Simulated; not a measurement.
# Atomic motion in the optical modes of MoTe₂

A single layer of MoTe₂ with a hexagonal cell, 3.7 Å from its lowest to its highest nuclei, a = 3.430 Å in the plane. The arrows show how the atoms move in three of the vibrations at the zone centre; half a period later all arrows turn round. Modes computed with PBEsol by linear response (a plane-wave cutoff of 420 eV and 15 × 15 × 1 k-points).

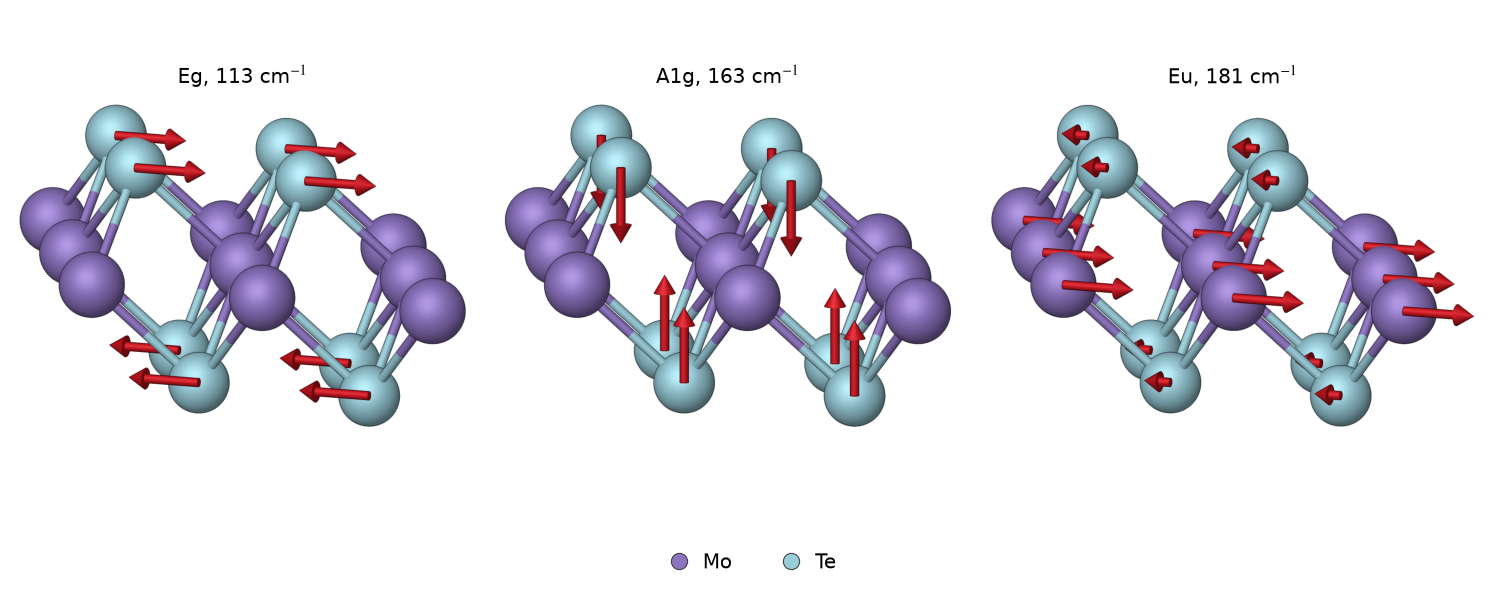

- The Eg mode at 113 cm⁻¹ is twofold, so the motion can also point elsewhere; in it the Mo atom stays at rest and the Te atoms move.
- The A1g mode at 163 cm⁻¹: the Mo atom stays at rest and the Te atoms move.
- The Eu mode at 181 cm⁻¹ is twofold, so the motion can also point elsewhere; in it Mo has 73 % of the kinetic energy.

The run (DFPT phonons, PBEsol, Te2Mo, 3 atoms, k-mesh 15×15×1, cutoff 420 eV) took 2.1 min on 4 threads of Arm Neoverse V1, shared host.
